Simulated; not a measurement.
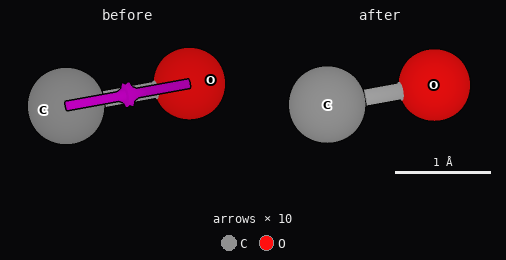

The structure of CO before (left) and after (right) a relaxation, at one scale. The purple arrows give the displacements, magnified 10 times.

The picture is a ball-and-stick view, seen at a tilt.

Level of theory: RKS revPBE0-d4/6-31G.

Input
```yaml
crystal:
  periodic: [false, false, false]
  atoms:
    - {symbol: C, position_ang: [0.495409, -0.254285, 0.521264]}
    - {symbol: O, position_ang: [-0.512675, 0.094716, -0.355772]}
basis:
  gaussian: {orbitals: 6-31G}
hamiltonian: {xc: {name: revPBE0}, dispersion: d4, pseudopotentials: {relativity: scalar}}
relax: {f_tol: 0.001, max_steps: 2}
```

Run as
```bash
dft run in.yaml --threads 2 --pin off --events-out ev --progress --plain --max-ram 32768MiB --backend cpu
```

Question: Describe what moved and what it gained.

Answer: The relaxation stopped without meeting its thresholds, so the last structure isn't shown to be converged. The input was poor on purpose: steps. The largest moves after the best rigid fit, 0.090 Å, are those of C1 and O2. By element the largest moves are C 0.090 Å, O 0.090 Å. Near-neighbour distances that change, for instance: C1–O2 1.381 → 1.201 Å. Over 1 geometry step the energy falls by 155.0 kJ/mol. Largest force component: 8.6 eV/Å at the start, 3.1 eV/Å at the end. The run took roughly 0.5 core-seconds on a shared host.
